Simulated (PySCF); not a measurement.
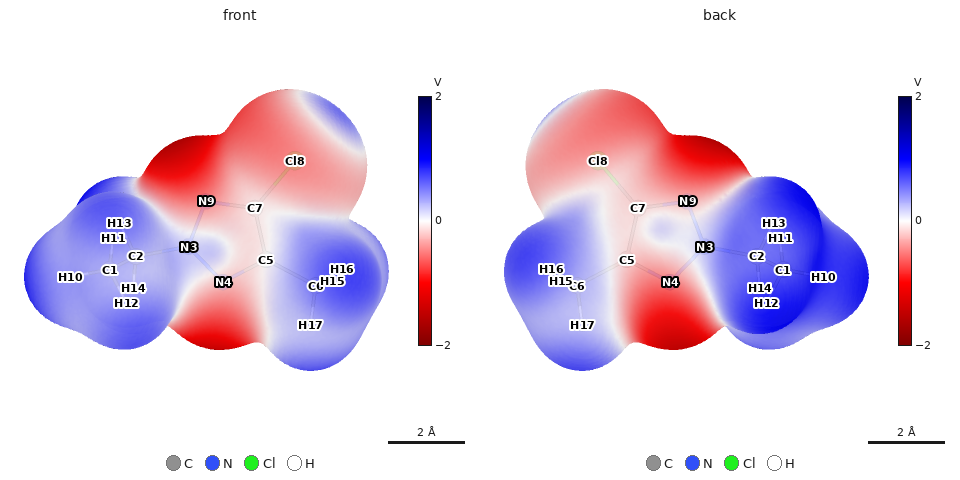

*C5H8ClN3 (SMILES CCn1nc(C)c(Cl)n1). The electrostatic potential painted on the density surface at 0.002 e/bohr³, seen from the front and from behind; red is negative and blue positive.*

Geometry: GFN2-xTB.

Method: PBE0/pcSseg-1, SCF density, gas phase, non-relativistic in PySCF.

| atom | x (Å) | y (Å) | z (Å) |
| --- | --- | --- | --- |
| C | -2.6714 | -0.2855 | 0.4529 |
| C | -1.8646 | 0.4340 | -0.6241 |
| N | -0.4707 | 0.4612 | -0.2853 |
| N | 0.3598 | -0.4935 | -0.6292 |
| C | 1.5310 | -0.1585 | -0.1041 |
| C | 2.7717 | -0.9533 | -0.2535 |
| C | 1.3284 | 1.0575 | 0.5761 |
| Cl | 2.4625 | 1.9775 | 1.4405 |
| N | 0.0576 | 1.4162 | 0.4417 |
| H | -3.7232 | -0.2936 | 0.1815 |
| H | -2.5577 | 0.2228 | 1.4071 |
| H | -2.3272 | -1.3115 | 0.5574 |
| H | -2.1976 | 1.4689 | -0.7231 |
| H | -1.9572 | -0.0837 | -1.5808 |
| H | 3.1541 | -1.2394 | 0.7249 |
| H | 3.5363 | -0.3625 | -0.7554 |
| H | 2.5612 | -1.8445 | -0.8367 |

### Which sites attract a positive test charge, and which a negative one?

A positive charge is drawn to the negative regions and a negative charge to the positive ones. The most negative region (about −1.5 V) lies over N9, the most positive (about +1.0 V) over C2, H13 and H14. Cl8 shows a σ-hole: about +0.6 V at the tip opposite its bond, against about −0.5 V on its flanks. N9 is a likely acceptor of a hydrogen bond.

### What dipole moment does the calculation give?

Its dipole moment is 1.81 D.

Run time: the PBE0/pcSseg-1 NMR shielding run behind this (17 atoms in its input) needed 39 s of wall time on one thread of Intel Xeon Platinum 8488C, with a peak memory of 0.87 GiB. The host was shared with other jobs, which can slow a run.
